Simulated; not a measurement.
**Screened interactions in TcO2 (1T sheet)**

Wanted: the parameters of a Hubbard-Kanamori model for TcO2 (1T sheet).

Main program and level: unnamed code; non-magnetic PBEsol, then constrained RPA, plane waves, PAW.

### 1. The starting structure

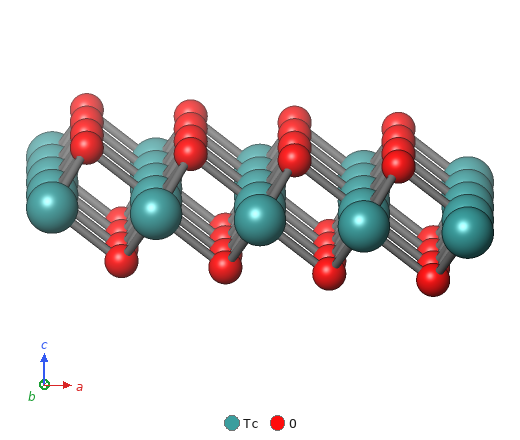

Start, viewed nearly edge on; technetium teal, oxygen red. 4×4×1 cells are drawn. Some periodic images of atoms are drawn too.

The cell holds 3 atoms: 1 Tc and 2 O. Its edges and angles: a = 2.758 Å, b = 2.758 Å, c = 28.793 Å, α = 90.0°, β = 90.0°, γ = 120.0°. Vacuum lies along c.

The structure was relaxed with PBEsol. The structure was generated from a model, not taken from a measurement. The runs that relaxed it are not among those shown. The program's search for lower electronic states was switched off, so nothing shows that the state found is the lowest. The default PAW set here is soft_2. Its files were made with PBE. The Coulomb interaction is cut off across the vacuum.

### 2. PBEsol bands and orbital weights

This step: DFT, PBEsol, plane waves, PAW.

input.yaml reads:

```yaml
crystal:
  lattice:
    - [1.95047177, -1.95047177, 0.0]
    - [-1.95047177, 0.0, -1.95047177]
    - [16.6235821, 16.6235821, -16.6235821]
  atoms:
    - { symbol: Tc, position: [0.0, 0.0, 0.3211981356] }
    - { symbol: O, position: [0.3333333333, 0.6666666667, 0.3641820676] }
    - { symbol: O, position: [0.6666666667, 0.3333333333, 0.2782142035] }
  periodic: [true, true, false]
kpoints:
  mp_grid: { grid: [12, 12, 1] }
  band_path:
    path:
      - [0.0, 0.0, 0.0]
      - [0.5, 0.0, 0.0]
      - [0.33333333, 0.33333333, 0.0]
      - [0.0, 0.0, 0.0]
    npoints: 10
hamiltonian:
  xc: pbesol
scf:
  occupations: { method: gaussian, width: 0.08 }
  n_extra_bands: 19
  max_iter: 150
  lower_state_search: "off"
output:
  eigenvalues: true
  forces: true
  stress: true
  fatbands: true
  write_density: true
  write_potential: true
  elf: true
  volumetric_format: npy
```

Started as:

```sh
$ dft run input.yaml --threads 4 --pin off --max-ram 14745MiB --backend cpu --events-out ev --progress --plain --runs-dir out
```

Numbers of over 12 decimals in the logs are rounded to 6 here.

The program printed:

```text
scf.n_extra_bands = 19 over 14 filled bands (N_el = 27.0): the run solves 33 bands
Engine: dft, aarch64-unknown-linux-gnu
Pseudopotentials: kind: paw
Pseudopotential: Tc, paw, valence charge 15, recommended cutoff 500 eV (normal), Tc.paw
Pseudopotential: O, paw, valence charge 6, recommended cutoff 420 eV (normal), O.paw
Functional definition: PBEsol
  exchange = pbesol_x
  correlation = pbesol_c
Crystal: 3 atoms, lattice volume = 189.725 Å³
Basis set: ecut = 500 eV, 4653 PW (Γ), exchange–correlation on 48×48×432 points (8 copies of the dense FFT grid, shifted against one another)
Bands: 33, of which v1, the nominal top of the filled ones, is band 14 counted from 1 (13 counted from 0)
Symmetry: 12 space group operations
Space group: P-3m1 (ITA 164), of the structure as read, at distance tolerance 5.7e-5 Å
k-points: 19 of 144
Non-local potential: Tc, projectors of the file, l = 0: 3, l = 1: 3, l = 2: 2, l = 3: 2
Non-local potential: O, projectors of the file, l = 0: 2, l = 1: 2, l = 2: 1
PAW form: soft (Blöchl's): semilocal exchange-correlation on the pseudo side does not see the compensation charge
PAW frozen core: Tc, regenerated for the run's functional, and the local potential with it (the file was generated under x = pbe(κ = 0.804, μ = 0.219515), c = pbe(β = 0.066725))
PAW frozen core: O, regenerated for the run's functional, and the local potential with it (the file was generated under x = pbe(κ = 0.804, μ = 0.219515), c = pbe(β = 0.066725))
PAW one-centre angular grid: Tc, 590 points (default); XC on 64 Gauss nodes
PAW one-centre angular grid: O, 110 points (default); XC on 64 Gauss nodes
Initial density: superposition of atomic densities (neutral atoms: chi_scale 0, normalization atom)
Initial wavefunctions: pseudopotential atomic-orbital guess
Functional: x = pbesol(κ = 0.804, μ = 0.123457), c = pbesol(β = 0.046)
SCF iter   1: F=—  HF=-6459.687805 eV  |F-HF|=—  |Δ(HF+E_count)|=         —  Δρ=6.65e-2  dr2=9.41e0  ethr=3.10e-3  ⟨swp⟩=11.5  Hψ=5098  notcnv=0  defer=151
preconditioner: auto → LDOS  [insulator: Δε(μ)=0.115 eV  Ē_g=20.223 eV  σ=0.080 eV  W_gap=0.68  n_scr=18 (ndim 8)  ℏωp=11.8 eV  f_vac=0.800  D(μ)=1.03/eV (n_scr^D=8)  ε∞_Penn≈1.3  β→1.0]
SCF iter   2: F=—  HF=-6458.464136 eV  |F-HF|=—  |Δ(HF+E_count)|=    1.22e0  Δρ=4.85e-2  dr2=3.49e0  ethr=3.10e-3  ⟨swp⟩=5.4  Hψ=1752  notcnv=0  defer=237
SCF iter   3: F=—  HF=-6457.900960 eV  |F-HF|=—  |Δ(HF+E_count)|=   5.63e-1  Δρ=7.02e-3  dr2=1.20e-1  ethr=3.10e-3  ⟨swp⟩=4.0  Hψ=1371  notcnv=0  defer=236
SCF iter   4: F=—  HF=-6457.886174 eV  |F-HF|=—  |Δ(HF+E_count)|=   1.48e-2  Δρ=1.10e-3  dr2=1.71e-3  ethr=4.44e-4  ⟨swp⟩=3.3  Hψ=889  notcnv=0  defer=235
SCF iter   5: F=—  HF=-6457.886411 eV  |F-HF|=—  |Δ(HF+E_count)|=   2.38e-4  Δρ=2.82e-4  dr2=1.19e-4  ethr=6.33e-6  ⟨swp⟩=3.9  Hψ=1062  notcnv=0  defer=235
SCF iter   6: F=—  HF=-6457.886480 eV  |F-HF|=—  |Δ(HF+E_count)|=   6.88e-5  Δρ=7.16e-5  dr2=1.07e-5  ethr=4.41e-7  ⟨swp⟩=3.2  Hψ=771  notcnv=0  defer=235
SCF iter   7: F=—  HF=-6457.886584 eV  |F-HF|=—  |Δ(HF+E_count)|=   1.04e-4  Δρ=2.22e-5  dr2=4.43e-7  ethr=3.98e-8  ⟨swp⟩=3.3  Hψ=1071  notcnv=0  defer=235
iter 8 met the thresholds in force, and the SCF goes on: an eigenvalue changes by 18.64 meV, over its tolerance of 10.00 meV (output.eigenvalues, Limitations)
SCF iter   8: F=-6457.886585 eV  HF=-6457.886585 eV  |F-HF|=1.26e-7  |Δ(HF+E_count)|=   4.01e-7  Δρ=2.65e-6  dr2=5.34e-9  ethr=3.70e-10  ⟨swp⟩=37.9  Hψ=9611  notcnv=0
SCF iter   9: F=-6457.886585 eV  HF=-6457.886585 eV  |F-HF|=5.87e-9  |Δ(HF+E_count)|=   1.21e-7  Δρ=4.88e-7  dr2=1.91e-10  ethr=1.98e-11  ⟨swp⟩=19.1  Hψ=5237  notcnv=0
SCF 1 converged in 9 iterations: F = -6457.886585 eV  dr2 = 1.91e-10
  greatest PAW one-centre occupation: 0.990 electrons in one spin orbital (limit 2), on the Tc atom at site 0 (counted from 0), in its partial waves of l = 0
NSCF: frozen V_eff on 31 k-points
SCF converged after 9 iterations
an eigenvalue changed by more than its tolerance at an iteration that met the thresholds in force, so the SCF went on 1 time: the last check found none over its tolerance
Free energy (F): -6457.886585 eV
Harris-Foulkes:  -6457.886585 eV  (|F-HF|=5.87e-9)
Internal energy: -6457.879402 eV  (E = F + TS)
E sigma→0 (E₀):  -6457.882994 eV
Entropy (-TS):   -0.007183 eV (-2.394 meV/atom)
Fermi energy:    -7.068039 eV
--- Per-component energies (eV) ---
  E_band       = -711.014749
  E_kinetic    = 967.909071
  E_local      = -63173.628860  (includes V_loc(G=0)·N_el)
  E_nonlocal   = 385.960445
  E_hartree    = 30889.642832
  E_xc         = -381.652326
  E_vxc        = -478.420178  (∫ρ·V_xc dr)
  E_paw        = -3523.250778  (= ΣΔE_a)
  E_vpaw       = -192.124089  (= ΣTr[D̂ρ^β])
  E_aug_tail   = 0.001992  (compensation charges beyond the density's cutoff)
  E_ewald      = 28376.840800
  E_core_change = 0.297420  (= ΣΔE_core)
  E_smearing   = -0.007183  (= −TS)
  E_closure    = -0.000000  (closes the sum)
  Σ components = -6457.886585   (vs F -6457.886585, Δ=0.00e0)
--- Forces (eV/Å), atoms counted from 1 ---
  atom   1  Tc     0.00000000     0.00000000     0.00000000
  atom   2  O     -0.01757339    -0.01757339     0.01757339
  atom   3  O      0.01757339     0.01757339    -0.01757339
  max |Σ_I F_I| component: 1.39e-17 eV/Å
--- 2D stress c σ (N/m, compression-positive) ---
        0.059858      -0.029929       0.029929
       -0.029929       0.059858       0.029929
        0.029929       0.029929       0.059858
  P = ½ c Tr σ = 0.0898 N/m
--- Band table (eV; the first three rows and the last of 19) ---
  k-point 0: bands = [... 10 lower, -9.3987, -9.3987, -8.4583, -8.4583, -7.3628, -3.8010, -3.8010, -1.4158 (-1.4158°), ... 15 higher]
  k-point 1: bands = [... 10 lower, -10.0929, -9.7917, -8.2833, -8.0541, -7.2907, -3.9745, -3.7706, -1.0841 (-1.0841°), ... 15 higher]
  k-point 2: bands = [... 10 lower, -10.3052, -10.0017, -8.3532, -7.4659, -7.0271, -4.2190, -3.6660, -0.2601 (-0.2602°), ... 15 higher]
  k-point 18: bands = [... 10 lower, -12.0059, -10.8862, -6.7976, -6.7976, -6.7872, -3.0070, -3.0070, 6.2426, ... 15 higher]
  ° read free of the cell's end (the report's vacuum.weakly_bound_levels)
```

Elapsed: 7 s, on 4 threads of Arm Neoverse V2, shared host; peak memory 0.61 GiB; 27 s of CPU time.

In the SCF lines HF is the Harris–Foulkes energy and dr2 the Hartree energy of the density residual, in eV; the loop may stop once dr2 is under the threshold and the program's other checks hold. Hψ counts applications of the Hamiltonian.

Electronic bands along the path, in eV, zero at the Fermi level:

| point | band 10 | band 11 | band 12 | band 13 | band 14 | band 15 | band 16 | band 17 |
| --- | --- | --- | --- | --- | --- | --- | --- | --- |
| Γ | -3.55 | -2.33 | -2.33 | -1.39 | -1.39 | -0.29 | 3.27 | 3.27 |
| M | -5.16 | -3.37 | -2.98 | -2.26 | 1.04 | 1.78 | 4.04 | 4.37 |
| K | -4.94 | -4.94 | -3.82 | 0.27 | 0.27 | 0.28 | 4.06 | 4.06 |
| Γ | -3.55 | -2.33 | -2.33 | -1.39 | -1.39 | -0.29 | 3.27 | 3.27 |

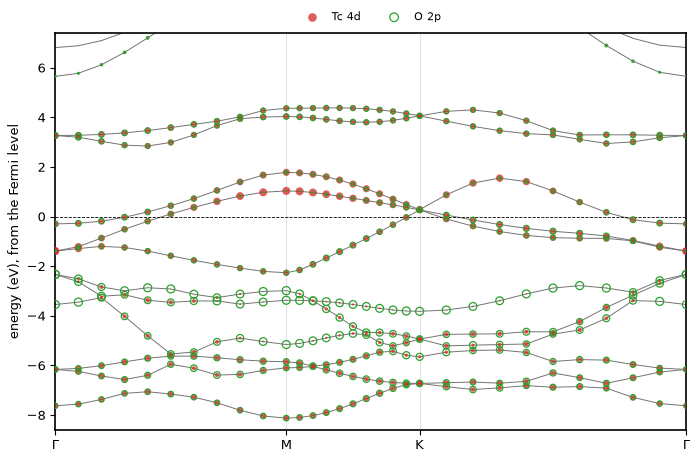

Electronic bands along the path; dots are coloured as in the legend, and their area grows with the weight.

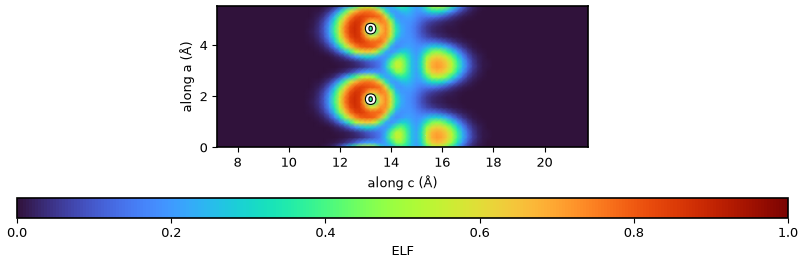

ELF in the ca plane at fractional y = 0.333, with atoms of O within 0.2 Å of it. It is the smooth field of the valence electrons, not physical close to the nuclei. The far vacuum is left out of the map.

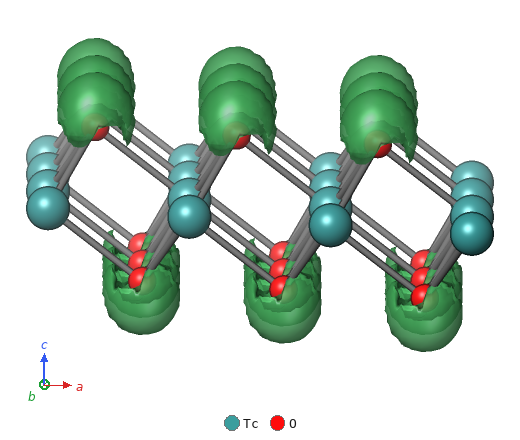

Surface of ELF = 0.8. 3×3×1 cells are drawn.

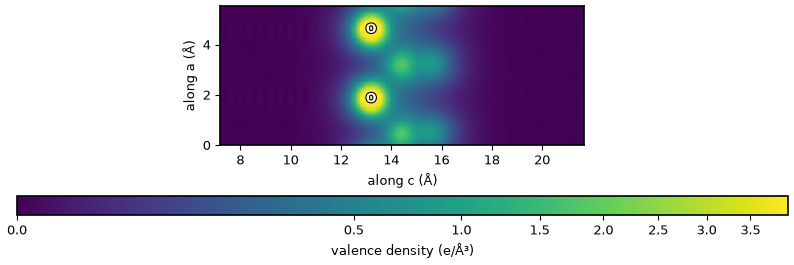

Valence density in the ca plane at fractional y = 0.333, with atoms of O within 0.2 Å of it. It is the smooth field of the valence electrons, not physical close to the nuclei. The colour scale is stretched toward low values. The far vacuum is left out of the map.

### 3. Constrained RPA: Tc t2g, bands v2 to c1, 6×6×1 mesh, medium accuracy

Constrained RPA screens the interaction with every transition except those inside the target bands, which a later many-body model would treat itself.

This step: constrained RPA on PBEsol, plane waves, PAW.

input.yaml, the sections that differ from step 2:

```yaml
kpoints:
  mp_grid: { grid: [12, 12, 1] }
output:
  crpa:
    kmesh: [6, 6, 1]
    target_bands: [v2, c1]
    projections: [{ species: Tc, l: d, shell: 4, orbitals: [dxz, dyz, dxy] }]
  local_orbitals:
    kmesh: [12, 12, 1]
    orbitals: [{ species: Tc, l: d, shell: 4, orbitals: [dxz, dyz, dxy] }]
    window: { bands: [v2, c1] }
    seedname: lo
# crystal, hamiltonian, scf: as in step 2
```

The program printed:

```text
[...]
Crystal: 3 atoms, lattice volume = 189.725 Å³
Basis set: ecut = 500 eV, 4653 PW (Γ)
Bands: 33, of which v1, the nominal top of the filled ones, is band 14 counted from 1 (13 counted from 0)
Symmetry: 12 space group operations
[...]
k-points: 19 of 144
[...]
SCF iter   1: F=—  HF=-6459.687937 eV  |F-HF|=—  |Δ(HF+E_count)|=         —  Δρ=6.65e-2  dr2=9.41e0  ethr=3.10e-3  ⟨swp⟩=11.4  Hψ=5097  notcnv=0  defer=150
[...]
SCF iter   8: F=-6457.886614 eV  HF=-6457.886613 eV  |F-HF|=5.93e-8  |Δ(HF+E_count)|=   3.70e-7  Δρ=2.57e-6  dr2=5.23e-9  ethr=3.70e-10  ⟨swp⟩=24.6  Hψ=6815  notcnv=0
SCF 1 converged in 8 iterations: F = -6457.886614 eV  dr2 = 5.23e-9
[...]
NSCF: frozen V_eff on 22 k-points
[...]
cRPA screening: q 1/36
cRPA screening: q 2/36
cRPA screening: q 8/36 (q-point 3)
cRPA screening: q 14/36 (q-point 4)
cRPA screening: q 17/36 (q-point 8)
cRPA screening: q 23/36 (q-point 9)
cRPA screening: q 35/36 (q-point 15)
SCF converged after 8 iterations
Free energy (F): -6457.886614 eV
[...]
Internal energy: -6457.879431 eV  (E = F + TS)
E sigma→0 (E₀):  -6457.883022 eV
Entropy (-TS):   -0.007183 eV (-2.394 meV/atom)
Fermi energy:    -7.067810 eV
[...]
--- Band table (eV; the first three rows and the last of 19) ---
  k-point 0: bands = [... 10 lower, -9.3984, -9.3984, -8.4581, -8.4581, -7.3626, -3.8007, -3.8007, -1.4152, ... 15 higher]
  k-point 1: bands = [... 10 lower, -10.0927, -9.7915, -8.2830, -8.0539, -7.2905, -3.9743, -3.7703, -1.0835, ... 15 higher]
  k-point 2: bands = [... 10 lower, -10.3050, -10.0014, -8.3530, -7.4657, -7.0269, -4.2188, -3.6658, -0.2597, ... 15 higher]
  k-point 18: bands = [... 10 lower, -12.0057, -10.8859, -6.7974, -6.7974, -6.7870, -3.0068, -3.0068, 6.2430, ... 15 higher]
  the weakly bound empty levels are not read free of the cell's end (no_gap_told)
--- cRPA (band scheme, projected local orbitals): target bands 13..15 (1-based), 3 Wannier function(s), 6×6×1 mesh, 30 bands' worth read of 35 solved, ecut_chi 136.0 eV, v(q+G=0) probe_charge, pair densities all_electron ---
  χ-basis size per q: N_G = 662..709
  window electrons = 3.0000, filled by tetrahedron_uncorrected; constrained ε̄⁻¹(q = 0, 0) head = 0.652861; min gauge Gram eig = 0.4342
  Kanamori averages over each shell's own Wannier functions (sites counted from 0, functions from 1):
    Site 0, 4D, 3 of 5 d orbitals (Wannier functions 1, 2, 3; wannier90's mr 2, 3, 5):
      screened: U = 3.3243 eV, U' = 2.7653 eV, J = 0.2480 eV
      screened, to within: U = 9.1e-3 eV, U' = 9.1e-3 eV, J = 5.4e-4 eV
      bare: V = 11.2159 eV, V' = 10.2940 eV, J = 0.3534 eV
  Hermiticity witness max|P − P†| over intra, direct and exchange elements: 4.44e-15 eV (screened), 5.16e-17 eV (bare)
  Reality witness max|Im| over intra, direct and exchange elements: 6.31e-17 eV (screened), 6.42e-17 eV (bare)
```

Elapsed: 50 s, on 4 threads; peak memory 1.5 GiB.

Numbers from this step:

```
U                                                 : 3.324 eV
U prime (inter-orbital)                           : 2.765 eV
J                                                 : 0.2480 eV
bare V                                            : 11.22 eV
bare J                                            : 0.3534 eV
stated bound on U                                 : 0.009035 eV
U over bare V                                     : 0.2964
electrons in the window                           : 3.000
head of the constrained inverse dielectric matrix : 0.6529
least eigenvalue of the projection's overlap      : 0.4342
target functions                                  : 3
bands in the sums                                 : 30
r.m.s. miss of the model bands                    : 0.006260 eV
width of the target bands                         : 4.047 eV
weight of the projected orbitals in the window    : 0.6798
```

On the Tc t2g shell, screening brings the on-site interaction from 11.2 eV down to U = 3.32 eV.

Kanamori averages over each shell's functions. Crpa shells, by row:

| site | element | shell | orbitals | U (eV) | U' (eV) | J (eV) | bare V (eV) | bare V' (eV) | bare J (eV) | bound on U (eV) |
| --- | --- | --- | --- | --- | --- | --- | --- | --- | --- | --- |
| 1 | Tc | 4D | 3 | 3.324 | 2.765 | 0.248 | 11.22 | 10.29 | 0.3534 | 0.009035 |

Density-density elements U_iijj, eV. U matrix, by row:

| orbital | Tc1 dxz | Tc1 dyz | Tc1 dxy |
| --- | --- | --- | --- |
| Tc1 dxz | 3.324 | 2.765 | 2.765 |
| Tc1 dyz | 2.765 | 3.324 | 2.765 |
| Tc1 dxy | 2.765 | 2.765 | 3.324 |

Exchange elements U_ijji, eV. J matrix, by row:

| orbital | Tc1 dxz | Tc1 dyz | Tc1 dxy |
| --- | --- | --- | --- |
| Tc1 dxz | - | 0.248 | 0.248 |
| Tc1 dyz | 0.248 | - | 0.248 |
| Tc1 dxy | 0.248 | 0.248 | - |

Projected local orbitals of the target window. The electronic bands at the labelled points (eV, zero at the Fermi level; # counts the bands kept):

| point | #1 | #2 | #3 |
| --- | --- | --- | --- |
| Γ | -1.39 | -1.39 | -0.29 |
| M | -2.26 | 1.04 | 1.78 |
| K | 0.27 | 0.27 | 0.28 |
| Γ | -1.39 | -1.39 | -0.29 |

The same for Kohn-Sham, solved directly:

| point | #1 | #2 | #3 |
| --- | --- | --- | --- |
| Γ | -1.39 | -1.39 | -0.29 |
| M | -2.26 | 1.04 | 1.78 |
| K | 0.27 | 0.27 | 0.28 |
| Γ | -1.39 | -1.39 | -0.29 |

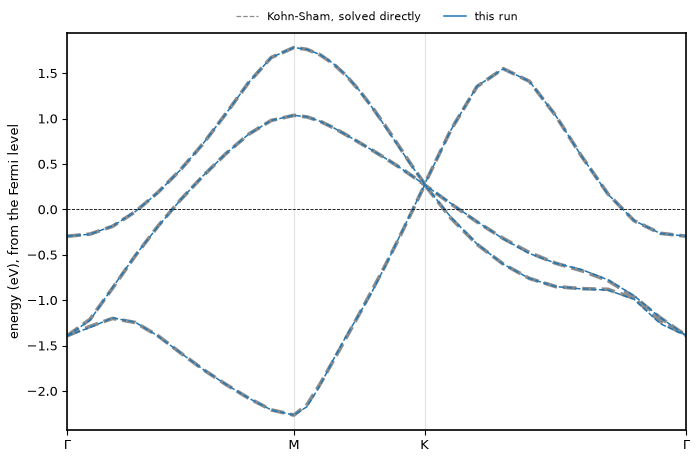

Electronic bands along the path; dashed: Kohn-Sham, solved directly.

Onsite levels, by row:

| orbital | level less Fermi level (eV) |
| --- | --- |
| Tc1 dxz | -0.0423 |
| Tc1 dyz | -0.0423 |
| Tc1 dxy | -0.0423 |

Largest distinct elements between sites. Hoppings, by row:

| from | to | cell | distance (Å) | t (eV) |
| --- | --- | --- | --- | --- |
| Tc1 dyz | Tc1 dyz | 1 1 0 | 2.758 | -0.6985 |
| Tc1 dxy | Tc1 dxy | -1 -1 0 | 2.758 | 0.1511 |
| Tc1 dxz | Tc1 dxy | -1 -1 0 | 2.758 | -0.1067 |
| Tc1 dxz | Tc1 dxz | 0 -3 0 | 8.275 | -0.0463 |
| Tc1 dxy | Tc1 dyz | 0 2 0 | 5.517 | 0.0239 |
| Tc1 dxz | Tc1 dyz | -1 2 0 | 7.298 | 0.021 |
| Tc1 dyz | Tc1 dyz | 1 -1 0 | 4.778 | 0.0136 |
| Tc1 dyz | Tc1 dyz | -4 -4 0 | 11.03 | -0.0118 |
| Tc1 dxy | Tc1 dyz | -1 -1 0 | 2.758 | 0.0108 |
| Tc1 dxz | Tc1 dxz | -1 2 0 | 7.298 | 0.0094 |
| Tc1 dxz | Tc1 dxz | 0 -5 0 | 13.79 | -0.0089 |
| Tc1 dxy | Tc1 dxy | -1 1 0 | 4.778 | -0.0089 |

(Continued in part 2 of 3.)

[Paths, hosts, dates, memory and timing lines, banners, echoed tables and standing remarks are left out of the program output.]

[Logs are printed without paths, hosts, clocks, repeated set-up lines and the standing remarks that a program may print on its own settings, such as how far it seeks lower states.]

[Runs of the session that timed out or met a known fault of the program may be left out.]

[Hosts, paths, dates, database ids (printed as entryN), source tags and the programs' standing remarks are cut or masked in the printed files.]
